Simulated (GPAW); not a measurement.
# Where the electrons go in BaPbO₃

BaPbO₃ (space group Pm3̄m, No. 221), with a = 4.347 Å. The map shows the electron density less that of free, spherical, neutral atoms set at the same places, in a plane through a Pb atom and its nearest O neighbour. It comes from a PBE density from GPAW (a 550 eV cutoff and 4 × 4 × 4 k-points). The cell and the atoms were relaxed with PBE first. Red marks more electrons than in the free atoms, blue fewer; grey discs hide the 0.65 Å about each nucleus in or near the plane.

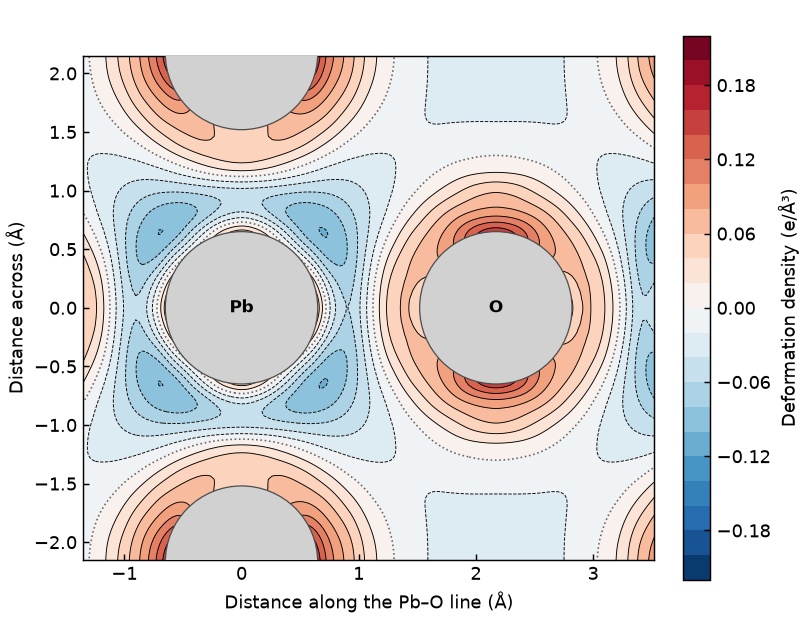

Pb and O are 2.17 Å apart. Halfway between them the deformation density is −0.012 e/Å³. In this plane O sits in a shell of extra electrons and Pb in one of missing electrons. Counted over the region closer to an atom than to any other, the charges are O −0.27 e, Ba +0.21 e and Pb +0.58 e (positive where electrons were lost). Charges counted in this way are much smaller than oxidation numbers. In the whole cell, more than half an ångström from the nuclei, the deformation density runs from −0.125 to 0.225 e/Å³. The structure is taken as given: this run doesn't tell whether it is the form that the compound takes at room conditions.

Unless a measurement is named, the values are calculated.

Measured cost: 7.6 s on 4 MPI ranks of Intel Xeon Platinum 8375C at 2.90GHz (Ice Lake), shared host (GPAW, SCF and density, PBE, BaPbO3, 5 atoms, k-mesh 4×4×4, cutoff 550 eV).
